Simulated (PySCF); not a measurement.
**C$_{3}$H$_{10}$FNSi$_{2}$: density, localisation and related maps**

Input

```
{"job": {"kind": "uv", "xc": "PBE0", "basis": "def2-SVPD", "nstates": 6, "ntriplets": 2}, "charge": 0, "multiplicity": 1}
F      2.724548     1.242412    -0.567244
C      2.124951     0.020470    -0.346119
C      0.622524     0.121909    -0.527945
C     -0.053502    -1.223360    -0.248002
Si    -1.907486    -0.917504     0.049478
N     -1.733598     0.689867     0.675143
Si    -0.185169     1.463499     0.566973
H      2.384992    -0.268619     0.677867
H      2.586594    -0.680886    -1.052049
H      0.437836     0.386975    -1.573832
H      0.383820    -1.656521     0.654112
H      0.142674    -1.929642    -1.055918
H     -2.697473    -0.935121    -1.187946
H     -2.491100    -1.809016     1.055411
H     -2.513860     1.172104     1.083888
H      0.452701     1.573414     1.883279
H     -0.285452     2.762050    -0.097006
```

Command:

```sh
OMP_NUM_THREADS=1 python probes_run.py task.json out
```

Geometry: GFN2-xTB.

Theory: PBE0/def2-SVPD, SCF density, gas phase in PySCF 2.14.0.

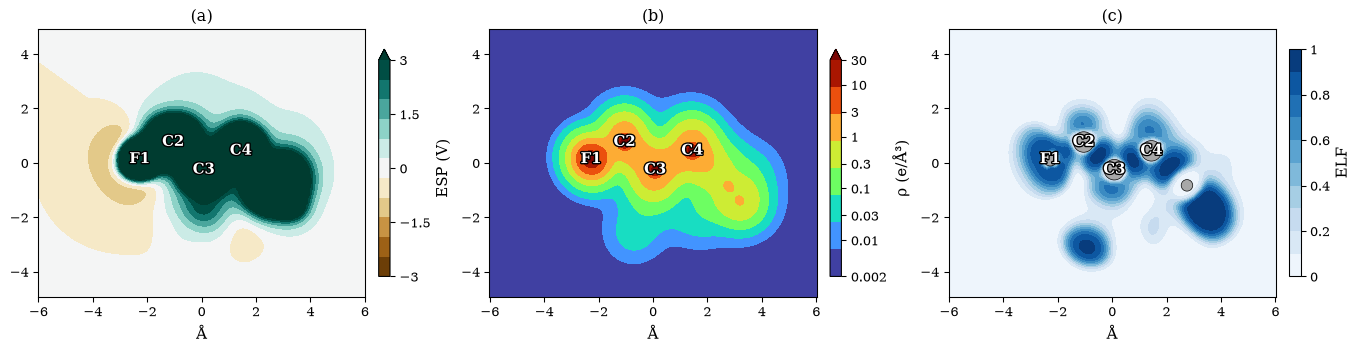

Figure 1. (a) electrostatic potential; (b) electron density; (c) electron localisation function on the plane of atoms F1, C2 and C3. Grey discs cover the atomic cores in the ELF map.

> Read the bonding off the picture.

The plane passes through F and C nuclei. C–F (1.38 Å): ρ is about 2.1 e/Å³ halfway, with its minimum of 1.6 e/Å³ about 0.5 Å from C; the ELF peaks at about 0.85 between the atoms (a shared but strongly polarised pair). C–C (1.52 Å): ρ at the midpoint is about 1.7 e/Å³; the ELF peaks at about 0.95 between the atoms; a covalent bond. The ELF also peaks beside F1, away from the bonds: lone-pair regions. In this plane, outside the dense part of the molecule, the potential is most negative (−1.2 V) near F1.

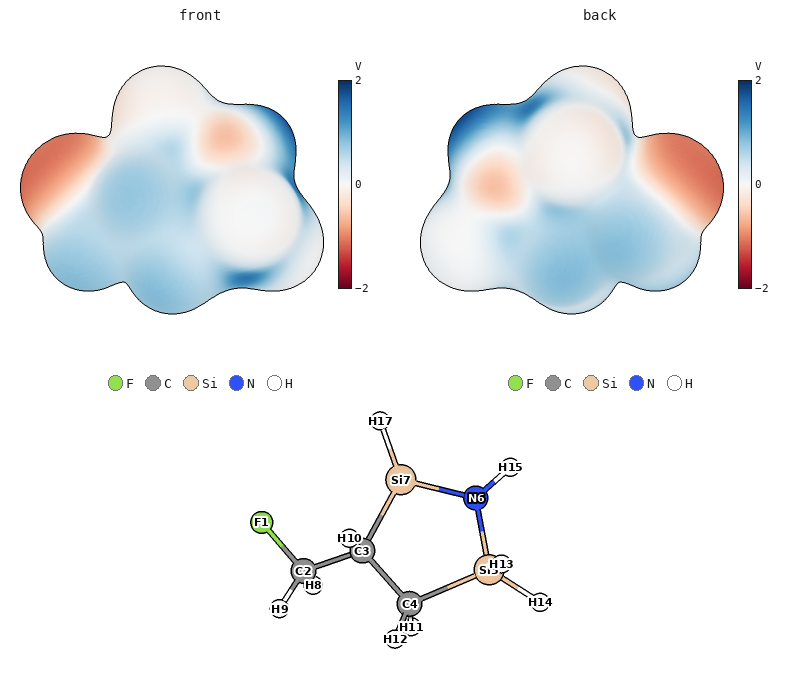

Figure 2. The molecular electrostatic potential painted on the density surface at 0.002 e/bohr³, seen from the front and from behind; red is negative and blue positive. The bare structure is drawn below in the same view.

> Where is the surface potential most negative and most positive?

The most negative region (about −1.1 V) lies over F1, the most positive (about +1.7 V) over H15.

Time and hardware: the TDDFT PBE0/def2-SVPD run behind this (17 atoms in its input) needed 41 s of wall time on one thread of AMD EPYC 7B13, with a peak memory of 0.91 GiB. The host was shared, so the time is rough.
